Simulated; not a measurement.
# CaTiO3 (model cell, started as cubic perovskite with Ti in the octahedra): following an unstable mode, part 2 of 3

Wanted: the energy along a soft mode of CaTiO3 (model cell, started as cubic perovskite with Ti in the octahedra) and the structure at the end.

DFT PBEsol, scalar-relativistic, plane waves, PAW; PAW set soft_1.

So far, highest frequency on the path or at a solved wavevector (cm⁻¹): step 2 (response at finite wavevector) 889. Also lowest frequency on the path (cm⁻¹): step 2 -208.

## (4) The mode frozen in, largest atomic shift 0.32 Å

The atoms are moved along the unstable eigenvector, the largest shift by 0.32 Å, with the cell fixed.

Contents of input.yaml:

```yaml
crystal:
  lattice:
    - [3.8414739575, 3.8414739575, 0.0]
    - [3.8414739575, 0.0, 3.8414739575]
    - [3.8414739575, 0.0, -3.8414739575]
  atoms:
    - { symbol: Ca, position: [0.0, 0.5, 0.5] }
    - { symbol: Ca, position: [0.0, 0.0, 0.0] }
    - { symbol: Ti, position: [0.5, 0.25, 0.75] }
    - { symbol: Ti, position: [0.5, 0.75, 0.25] }
    - { symbol: O, position: [0.4410970444, 0.5, 0.5] }
    - { symbol: O, position: [0.5589029556, 0.0, 0.0] }
    - { symbol: O, position: [0.0, 0.4410970444, 0.0] }
    - { symbol: O, position: [0.0, 0.0589029556, 0.5] }
    - { symbol: O, position: [0.5589029556, -0.0589029556, 0.5] }
    - { symbol: O, position: [0.4410970444, 0.5589029556, 0.0] }
kpoints:
  mp_grid: { grid: [8, 8, 8] }
hamiltonian:
  xc: pbesol
  pseudopotentials: { kind: paw, paw: { folder: soft_1 }, xc_functional: pbe }
scf:
  occupations: { method: gaussian, width: 0.02 }
output:
  forces: true
  stress: true
  eigenvalues: true
```

Launch:

```sh
dft run input.yaml --threads 8 --pin off --max-ram 16384MiB --backend cpu --events-out ev --progress --plain --runs-dir out
```

Numbers of over 12 decimals in the logs are rounded to 6 here.

Output:

```text
[...]
Crystal: 10 atoms, lattice volume = 113.377 Å³
Basis set: ecut = 420 eV, 2229 PW (Γ), exchange–correlation on 80×80×80 points (8 copies of the dense FFT grid, shifted against one another)
Bands: 50, of which v1, the nominal top of the filled ones, is band 40 counted from 1 (39 counted from 0)
Symmetry: 12 space group operations
[...]
k-points: 65 of 512
[...]
k-point 0: bands = [... 36 lower, 8.6783, 8.7549, 8.7549, 8.8464, 11.1926, 11.1926, 11.2497, 13.2074, ... 4 higher]
  k-point 1: bands = [... 36 lower, 8.5479, 8.6615, 8.7694, 8.7694, 11.3838, 11.3881, 11.3881, 13.2633, ... 4 higher]
  k-point 2: bands = [... 36 lower, 8.1958, 8.5795, 8.6324, 8.6324, 11.7049, 11.8062, 11.8062, 13.2597, ... 4 higher]
  k-point 64: bands = [... 36 lower, 7.7565, 7.9815, 8.2826, 8.7661, 11.8122, 12.6268, 12.7330, 12.8305, ... 4 higher]
[key lines of the parts left out:]
SCF converged after 8 iterations
Free energy (F): -11917.307087 eV
Fermi energy:    10.056947 eV
P = ⅓ Tr σ = -3.1446 GPa (-31.446 kbar)
```

Run time: 4.2 s. Hardware: 8 threads of Intel Xeon at 2.70GHz, shared host; peak memory 0.78 GiB; 27 s of CPU time.

This step gave:

| Quantity | Value |
| --- | --- |
| pressure | -3.145 GPa |
| gap on the k-mesh | 2.271 eV |
| energy from the undistorted cell | -48.27 meV/atom |

The energy, extrapolated to zero smearing, is -48.27 meV/atom against the undistorted cell.

The run ends at a pressure of -3.14 GPa, with forces up to 0.21 eV/Å.

## (5) Energy along the mode, all amplitudes (two of the runs are shown above)

An imaginary frequency means negative curvature, so the energy should fall and then rise again as anharmonic terms take over.

Numbers from this step:

```
depth at the lowest point sampled  : 48.27 meV/atom
largest atomic shift at that point : 0.32 Å
```

Energy from the parent against largest atomic shift:

```
largest atomic shift (Å)  energy from the parent (meV/atom)
                   0.000                                  0
                   0.040                              -1.22
                   0.080                              -4.77
                   0.140                              -13.8
                   0.220                              -30.1
                   0.320                              -48.3
                   0.450                              -43.2
                   0.600                               59.4
```

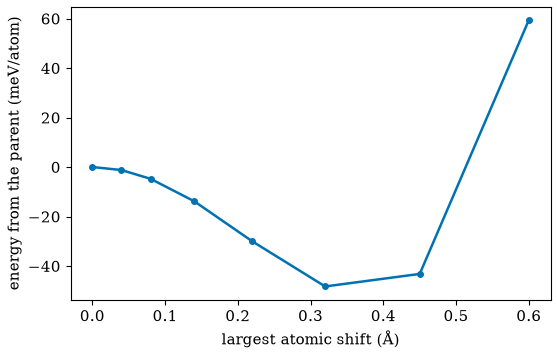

Energy from the parent against largest atomic shift.

Displacement at unit largest shift by atom:

```
atom   x (Å)   y (Å)   z (Å)   size
 Ca1   0.000   0.000   0.000  0.000
 Ca2   0.000   0.000   0.000  0.000
 Ti3   0.000   0.000   0.000  0.000
 Ti4   0.000   0.000   0.000  0.000
  O5  -0.707  -0.707   0.000  1.000
  O6   0.707   0.707   0.000  1.000
  O7  -0.707   0.000  -0.707  1.000
  O8   0.707   0.000   0.707  1.000
  O9   0.000   0.707  -0.707  1.000
 O10   0.000  -0.707   0.707  1.000
```

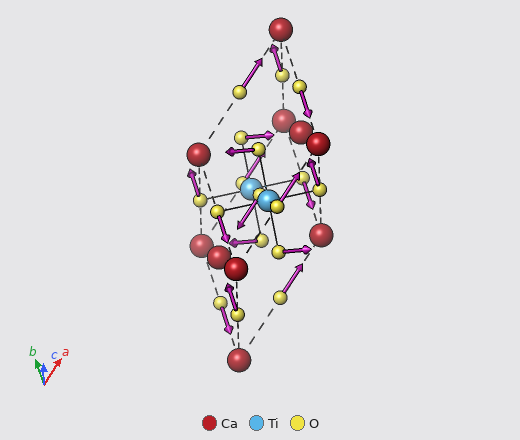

Displacement at unit largest shift as arrows, the longest 1.000 Å. Some periodic images of atoms are drawn too.

The lowest of the steps tried is at 0.32 Å, 48.3 meV/atom below the parent; the bottom of the well need not coincide with a step.

## (6) Relaxing from the distorted cell

Starting from the lowest point found, all atoms and the cell are let go, so that strain and other modes of the same symmetry can join in.

input.yaml, as its differences from that of step 4:

```diff
@@ -22,3 +22,3 @@
 scf:
-  occupations: { method: gaussian, width: 0.02 }
+  occupations: { method: fixed }
 output:
@@ -27 +27,6 @@
   eigenvalues: true
+relax:
+  adjacent_minimum: "off"
+  f_tol: 0.002
+  max_steps: 120
+  cell: { stress_tol: 0.03 }
```

Output:

```text
[...]
Crystal: 10 atoms, lattice volume = 113.377 Å³
Basis set: ecut = 420 eV, 2229 PW (Γ), exchange–correlation on 80×80×80 points (8 copies of the dense FFT grid, shifted against one another)
Bands: 50, of which v1, the nominal top of the filled ones, is band 40 counted from 1 (39 counted from 0)
Symmetry: 12 space group operations
[...]
k-points: 65 of 512
[...]
SCF iter   1: F=—  HF=-11918.275802 eV  |F-HF|=—  |Δ(HF+E_count)|=         —  Δρ=6.10e-2  dr2=4.05e0  ethr=3.10e-3  ⟨swp⟩=5.4  Hψ=10934  notcnv=0  defer=410
[...]
SCF iter   9: F=-11917.307087 eV  HF=-11917.307087 eV  |F-HF|=7.66e-10  |Δ(HF+E_count)|=  1.82e-11  Δρ=2.30e-6  dr2=7.46e-9  ethr=1.25e-10  ⟨swp⟩=15.3  Hψ=17002  notcnv=0
SCF 1 converged in 9 iterations: F = -11917.307087 eV  dr2 = 7.46e-9
[...]
relax step   1: F+E_penalty+E_count = -11917.30708724 eV  Δ(F+E_penalty+E_count) = +0.000e0 eV  max|allowed force component| = 1.478e-1 eV/Å  Δτ_max = 0.0000 Å  P = -3.144 GPa  Ω = 113.377 Å³  (9 SCF iters, dr2 threshold 1.00e-7 eV, accepted)
Crystal: 10 atoms, lattice volume = 111.303 Å³
Basis set: ecut = 420 eV, 2133 PW (Γ), exchange–correlation on 80×80×80 points (8 copies of the dense FFT grid, shifted against one another)
[...]
iter 1 solved again at ethr=1.34e-5 eV; its pass at ethr=3.10e-3 eV (dr2=1.07e-2 eV) is discarded
[...]
SCF iter   6: F=-11917.365733 eV  HF=-11917.365733 eV  |F-HF|=1.51e-10  |Δ(HF+E_count)|=   5.14e-7  Δρ=1.08e-5  dr2=7.44e-8  ethr=1.25e-9  ⟨swp⟩=14.9  Hψ=16109  notcnv=0
SCF 2 converged in 6 iterations: F = -11917.365733 eV  dr2 = 7.44e-8
relax step   2: F+E_penalty+E_count = -11917.36573304 eV  Δ(F+E_penalty+E_count) = -5.865e-2 eV  max|allowed force component| = 1.030e-1 eV/Å  Δτ_max = 0.0317 Å  P = -0.285 GPa  Ω = 111.303 Å³  energy of the carried Pulay correction = +5.035e-3 eV  (6 SCF iters, dr2 threshold 1.00e-6 eV, accepted)
Crystal: 10 atoms, lattice volume = 110.093 Å³
Basis set: ecut = 420 eV, 2109 PW (Γ), exchange–correlation on 80×80×80 points (8 copies of the dense FFT grid, shifted against one another)
[...]
SCF iter   6: F=-11917.377605 eV  HF=-11917.377605 eV  |F-HF|=3.71e-8  |Δ(HF+E_count)|=   1.28e-6  Δρ=1.33e-5  dr2=1.11e-7  ethr=1.25e-9  ⟨swp⟩=15.8  Hψ=17622  notcnv=0
SCF 3 converged in 6 iterations: F = -11917.377605 eV  dr2 = 1.11e-7
relax step   3: F+E_penalty+E_count = -11917.37760535 eV  Δ(F+E_penalty+E_count) = -1.187e-2 eV  max|allowed force component| = 7.680e-3 eV/Å  Δτ_max = 0.0355 Å  P = +1.643 GPa  Ω = 110.093 Å³  energy of the carried Pulay correction = +8.014e-3 eV  (6 SCF iters, dr2 threshold 1.00e-6 eV, accepted)
[...]
relax step   4: F+E_penalty+E_count = -11917.38330513 eV  Δ(F+E_penalty+E_count) = -5.700e-3 eV  max|allowed force component| = 1.463e-2 eV/Å  Δτ_max = 0.0018 Å  P = -0.343 GPa  Ω = 111.075 Å³  energy of the carried Pulay correction = +5.593e-3 eV  (5 SCF iters, dr2 threshold 1.00e-6 eV, accepted)
[...]
relax step   5: F+E_penalty+E_count = -11917.38413853 eV  Δ(F+E_penalty+E_count) = -8.334e-4 eV  max|allowed force component| = 8.081e-3 eV/Å  Δτ_max = 0.0062 Å  P = +0.075 GPa  Ω = 110.900 Å³  energy of the carried Pulay correction = +6.024e-3 eV  (5 SCF iters, dr2 threshold 4.70e-7 eV, accepted)
[...]
relax step   6: F+E_penalty+E_count = -11917.38416106 eV  Δ(F+E_penalty+E_count) = -2.253e-5 eV  max|allowed force component| = 1.447e-4 eV/Å  Δτ_max = 0.0022 Å  P = -0.001 GPa  Ω = 110.925 Å³  energy of the carried Pulay correction = +5.963e-3 eV  (6 SCF iters, dr2 threshold 1.45e-8 eV, accepted)
[...]
relax step   7: F+E_penalty+E_count = -11917.37872929 eV  Δ(F+E_penalty+E_count) = +5.432e-3 eV  max|allowed force component| = 1.325e-4 eV/Å  Δτ_max = 0.0000 Å  P = -0.091 GPa  Ω = 110.925 Å³  stress off target by 1.10e-1 GPa  SCF on the basis re-selected at this cell (its energy is not comparable with the rows above)  (6 SCF iters)
[...]
relax step   8: F+E_penalty+E_count = -11917.37887263 eV  Δ(F+E_penalty+E_count) = -1.433e-4 eV  max|allowed force component| = 2.738e-5 eV/Å  Δτ_max = 0.0002 Å  P = -0.006 GPa  Ω = 110.873 Å³  energy of the carried Pulay correction = +1.264e-4 eV  (4 SCF iters, dr2 threshold 3.02e-8 eV, accepted)
[...]
SCF iter   5: F=-11917.378749 eV  HF=-11917.378749 eV  |F-HF|=9.09e-12  |Δ(HF+E_count)|=  4.18e-11  Δρ=1.72e-7  dr2=2.64e-11  ethr=1.00e-12  ⟨swp⟩=15.0  Hψ=16608  notcnv=0
SCF 9 converged in 5 iterations: F = -11917.378749 eV  dr2 = 2.64e-11
relax step   9: F+E_penalty+E_count = -11917.37874919 eV  Δ(F+E_penalty+E_count) = +1.234e-4 eV  max|allowed force component| = 1.724e-5 eV/Å  Δτ_max = 0.0000 Å  P = -0.007 GPa  Ω = 110.873 Å³  stress off target by 1.39e-2 GPa  SCF on the basis re-selected at this cell (its energy is not comparable with the rows above)  (5 SCF iters)
[...]
SCF converged after 5 iterations
Free energy (F): -11917.378749 eV
[...]
Internal energy: -11917.378749 eV  (E = F + TS)
E sigma→0 (E₀):  -11917.378749 eV
Fermi energy:    9.156140 eV
[...]
--- Forces (eV/Å), atoms counted from 1 ---
  atom   1  Ca     0.00000000     0.00000000    -0.00000000
  atom   2  Ca    -0.00000000    -0.00000000     0.00000000
  atom   3  Ti    -0.00000000    -0.00000000     0.00000000
  atom   4  Ti     0.00000000     0.00000000     0.00000000
  atom   5  O     -0.00001724    -0.00001724     0.00000000
  atom   6  O      0.00001724     0.00001724    -0.00000000
  atom   7  O     -0.00001724     0.00000000    -0.00001724
  atom   8  O      0.00001724    -0.00000000     0.00001724
  atom   9  O     -0.00000000     0.00001724    -0.00001724
  atom  10  O      0.00000000    -0.00001724     0.00001724
  max |Σ_I F_I| component: 9.11e-18 eV/Å
--- Stress (GPa, compression-positive) ---
       -0.007333       0.003291       0.003291
        0.003291      -0.007333      -0.003291
        0.003291      -0.003291      -0.007333
  P = ⅓ Tr σ = -0.0073 GPa (-0.073 kbar)
--- Band table (eV; the first three rows and the last of 65) ---
  k-point 0: bands = [... 36 lower, 8.8183, 8.8870, 8.8870, 9.1561, 11.5093, 11.5093, 11.5280, 13.4067, ... 6 higher]
  k-point 1: bands = [... 36 lower, 8.7089, 8.8811, 8.9108, 8.9108, 11.6600, 11.7019, 11.7019, 13.4622, ... 6 higher]
  k-point 2: bands = [... 36 lower, 8.3455, 8.6726, 8.8041, 8.8041, 11.9763, 12.1143, 12.1143, 13.4877, ... 6 higher]
  k-point 64: bands = [... 36 lower, 8.0041, 8.2361, 8.5868, 8.9705, 12.0824, 12.8133, 12.9996, 13.0362, ... 6 higher]
--- Relaxed structure (7 steps of the walk, 7 accepted, 2 SCFs on fresh bases) ---
  F+E_penalty+E_count = -11917.37874919 eV   max|allowed force component| = 1.724e-5 eV/Å   (the final SCF, on the basis selected at the relaxed cell)
  cell:  # Å, volume = 110.8735 Å³
    - [3.824421, 3.824421, 3.469446951953614e-18]
    - [3.824421, 3.469446951953614e-18, 3.824421]
    - [3.801631, 0.022789, -3.801631]
  atoms:
    - { symbol: Ca, position: [0, 0.5, 0.500000] }
    - { symbol: Ca, position: [0, 2.455453038333897e-19, 0] }
    - { symbol: Ti, position: [0.500000, 0.250000, 0.75] }
    - { symbol: Ti, position: [0.500000, 0.750000, 0.250000] }
    - { symbol: O, position: [0.429112, 0.500000, 0.500000] }
    - { symbol: O, position: [0.570888, 0, 0] }
    - { symbol: O, position: [0.0, 0.429112, 0.0] }
    - { symbol: O, position: [2.168404344971009e-19, 0.070888, 0.5] }
    - { symbol: O, position: [0.570888, -0.070888, 0.500000] }
    - { symbol: O, position: [0.429112, 0.570888, -5.551115123125783e-17] }
```

It took 39 s on 8 threads; peak memory 0.82 GiB; 4.3 min of CPU time.

Relaxation path:

```
step  energy less that of the first step (eV)  largest force component (eV/Å)  pressure (GPa)  volume (Å³)
   1                                   0.0000                          0.1478           -3.14       113.38
   2                                  -0.0586                          0.1030           -0.28       111.30
   3                                  -0.0705                          0.0077            1.64       110.09
   4                                  -0.0762                          0.0146           -0.34       111.08
   5                                  -0.0771                          0.0081            0.08       110.90
   6                                  -0.0771                          0.0001            0.00       110.92
  7*                                  -0.0716                          0.0001           -0.09       110.92
   8                                  -0.0718                          0.0000           -0.01       110.87
  9*                                  -0.0717                          0.0000           -0.01       110.87
```

Relaxation steps marked * repeat the geometry before them on a plane-wave basis chosen anew for their cell, so energy and pressure can jump there.

The run keeps the 12 symmetry operations that it works with, so distortions that break them were not tested.

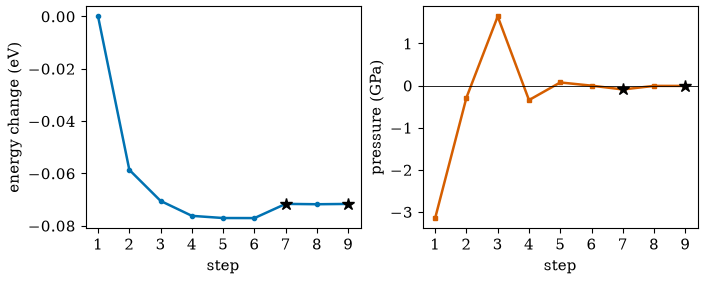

Energy and pressure along the relaxation. Stars mark steps on a basis chosen anew.

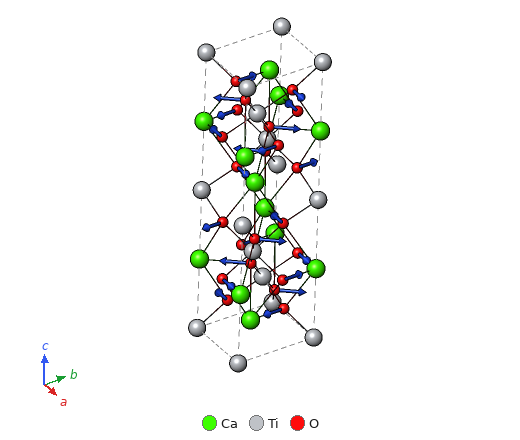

Displacements in the relaxation, exaggerated, measured against the changing cell; the longest in the cell stands for 0.06 Å. Bonds to atoms that aren't drawn are left out. Some periodic images of atoms are drawn too.

```
conventional cell, symmetrised  before   after  change
                         a (Å)   5.433   5.409  -0.4 %
                         b (Å)   5.433   5.409  -0.4 %
                         c (Å)  13.307  13.130  -1.3 %
              volume (Å³/atom)   11.34   11.09  -2.2 %
```

The atoms that moved most (Å, as changes of fractional coordinates times the final cell):

```
atom      dx      dy      dz  length
  O8   0.046   0.000   0.046   0.065
  O9   0.000   0.046  -0.046   0.065
  O6   0.046   0.046   0.000   0.065
 O10   0.000  -0.046   0.046   0.065
  O7  -0.046   0.000  -0.046   0.065
  O5  -0.046  -0.046   0.000   0.065
```

Final coordinates:

```cif
data_structure
_symmetry_space_group_name_H-M 'P 1'
_symmetry_Int_Tables_number 1
_cell_length_a 5.4085
_cell_length_b 5.4085
_cell_length_c 5.3764
_cell_angle_alpha 90.000
_cell_angle_beta 59.802
_cell_angle_gamma 60.000
_cell_volume 110.87
loop_
_atom_site_label
_atom_site_type_symbol
_atom_site_fract_x
_atom_site_fract_y
_atom_site_fract_z
_atom_site_occupancy
Ca1 Ca 0.00000 0.50000 0.50000 1
Ca2 Ca 0.00000 0.00000 0.00000 1
Ti3 Ti 0.50000 0.25000 0.75000 1
Ti4 Ti 0.50000 0.75000 0.25000 1
O5 O 0.42911 0.50000 0.50000 1
O6 O 0.57089 0.00000 0.00000 1
O7 O 0.00000 0.42911 0.00000 1
O8 O 0.00000 0.07089 0.50000 1
O9 O 0.57089 0.92911 0.50000 1
O10 O 0.42911 0.57089 0.00000 1
```

Numbers from this step:

* pressure: -0.007333 GPa
* gap on the k-mesh: 2.353 eV
* volume per atom: 11.09 Å³

The distorted start has space group R-3c; the relaxation ends in R-3c.

## (7) The new phase in its own primitive cell

The relaxed structure is symmetrised, reduced to its primitive cell and relaxed tightly, as its phonons need.

Contents of input.yaml:

```yaml
crystal:
  lattice:
    - [2.7042737003, 1.5613131488, 4.3765885625]
    - [-2.7042737003, 1.5613131488, 4.3765885625]
    - [0.0, -3.1226262976, 4.3765885625]
  atoms:
    - { symbol: Ca, position: [0.25, 0.25, 0.25] }
    - { symbol: Ca, position: [0.75, 0.75, 0.75] }
    - { symbol: Ti, position: [0.5, 0.5, 0.5] }
    - { symbol: Ti, position: [0.0, 0.0, 0.0] }
    - { symbol: O, position: [0.6791118216, 0.25, 0.8208881784] }
    - { symbol: O, position: [0.3208881784, 0.75, 0.1791118216] }
    - { symbol: O, position: [0.1791118216, 0.3208881784, 0.75] }
    - { symbol: O, position: [0.8208881784, 0.6791118216, 0.25] }
    - { symbol: O, position: [0.25, 0.8208881784, 0.6791118216] }
    - { symbol: O, position: [0.75, 0.1791118216, 0.3208881784] }
kpoints:
  mp_grid: { grid: [6, 6, 6] }
hamiltonian:
  xc: pbesol
  pseudopotentials: { kind: paw, paw: { folder: soft_1 }, xc_functional: pbe }
scf:
  occupations: { method: fixed }
output:
  forces: true
  stress: true
  eigenvalues: true
relax:
  adjacent_minimum: "off"
  f_tol: 0.001
  max_steps: 60
  cell: { stress_tol: 0.01 }
```

Output:

```text
[...]
Crystal: 10 atoms, lattice volume = 110.873 Å³
Basis set: ecut = 420 eV, 2121 PW (Γ), exchange–correlation on 72×72×72 points (8 copies of the dense FFT grid, shifted against one another)
Bands: 50, of which v1, the nominal top of the filled ones, is band 40 counted from 1 (39 counted from 0)
Symmetry: 12 space group operations
[...]
k-points: 32 of 216
[...]
- { symbol: Ca, position: [0.75, 0.75, 0.75] }
    - { symbol: Ti, position: [0.500000, 0.500000, 0.500000] }
    - { symbol: Ti, position: [0, 0, 0] }
    - { symbol: O, position: [0.679106, 0.250000, 0.820894] }
    - { symbol: O, position: [0.320894, 0.75, 0.179106] }
    - { symbol: O, position: [0.179106, 0.320894, 0.75] }
    - { symbol: O, position: [0.820894, 0.679106, 0.250000] }
    - { symbol: O, position: [0.250000, 0.820894, 0.679106] }
    - { symbol: O, position: [0.75, 0.179106, 0.320894] }
[key lines of the parts left out:]
SCF converged after 5 iterations
Free energy (F): -11917.378782 eV
Fermi energy:    9.156989 eV
P = ⅓ Tr σ = -0.0008 GPa (-0.008 kbar)
```

The job ended after 6.2 s (8 threads; peak memory 0.7 GiB; 37 s of CPU time).

Little changed from the start: no atom moved by 0.005 Å and no cell edge by 0.1 %.

Numbers from this step:

| Property | Result |
| --- | --- |
| pressure | -8.06e-4 GPa |
| direct gap on mesh | 2.353 eV |

The largest force component left is 0.032 meV/Å and the pressure is -0.001 GPa, within the tolerances set. The cell now holds 11.09 Å³/atom.

(Continued in part 3 of 3.)

[Logs are printed without paths, hosts, clocks, repeated set-up lines and the standing remarks that a program may print on its own settings, such as how far it seeks lower states.]

[Hosts, paths, dates, database ids (printed as entryN), source tags and the programs' standing remarks are cut or masked in the printed files.]
